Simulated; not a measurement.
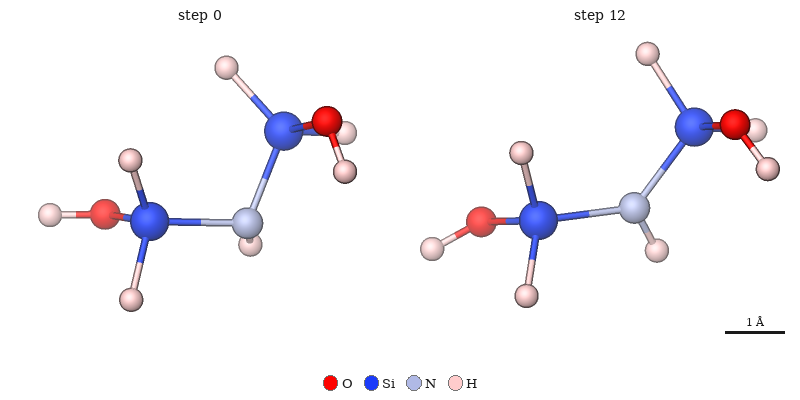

The structure of Si2NH7O2 (coarse preliminary run) before (left) and after (right) a relaxation, at one scale.

The picture is a ball-and-stick view, seen from a free direction.

The start comes from a force field.

The calculation used an electronic-structure code, RKS PBE-D4/def2-SVP.

Input file:
```yaml
crystal:
  periodic: [false, false, false]
  atoms:
    - {symbol: O, position_ang: [-1.857500, -0.492500, -1.716100]}
    - {symbol: Si, position_ang: [-1.212400, -0.852400, -0.195200]}
    - {symbol: N, position_ang: [0.462400, -0.625900, -0.395300]}
    - {symbol: Si, position_ang: [0.923700, 0.942400, 0.179600]}
    - {symbol: O, position_ang: [1.293900, 0.692600, 1.751200]}
    - {symbol: H, position_ang: [-1.206400, -0.691200, -2.411400]}
    - {symbol: H, position_ang: [-1.362700, -2.313600, 0.057000]}
    - {symbol: H, position_ang: [-1.863400, -0.035500, 0.862600]}
    - {symbol: H, position_ang: [0.932000, -1.274600, 0.163700]}
    - {symbol: H, position_ang: [-0.086500, 1.923800, -0.003400]}
    - {symbol: H, position_ang: [2.182700, 1.324900, -0.567600]}
    - {symbol: H, position_ang: [1.612000, 1.456800, 2.214200]}
basis:
  gaussian: {orbitals: def2-SVP}
hamiltonian: {xc: pbe, dispersion: d4}
relax: {f_tol: 0.03, max_steps: 200}
```

Command:
```bash
dft run in.yaml --threads 4 --pin off --events-out ev --progress --plain --max-ram 10444MiB
```

What changed between the two?

The largest move after the best rigid fit is that of H12, 0.66 Å. By element the largest moves are H 0.66 Å, O 0.43 Å, N 0.41 Å, Si 0.24 Å. Near-neighbour distances that change, for instance: Si2–Si4 2.815 → 3.133 Å, Si4–H10 1.420 → 1.503 Å, Si2–N3 1.702 → 1.753 Å, N3–H9 0.977 → 1.026 Å. Bond angles that change, for instance: Si2–N3–Si4 110.1° → 127.4°, O1–Si2–N3 104.0° → 114.3°, Si4–N3–H9 106.5° → 116.2°. Among other motions, groups turn about Si4–O5 by about 25°, O1–Si2 by about 25°. The energy falls by 15.4 kcal/mol in 11 accepted moves (12 points after the start). The largest force component goes from 2.1 to 0.03 eV/Å. The line search rejected the trial step at point 8 of the run, counted from 0.

Timing: a run of the calculation behind this (12 atoms in its input) took 14 s on 4 threads of Arm Neoverse V2. The host was shared, and the program was a development build.
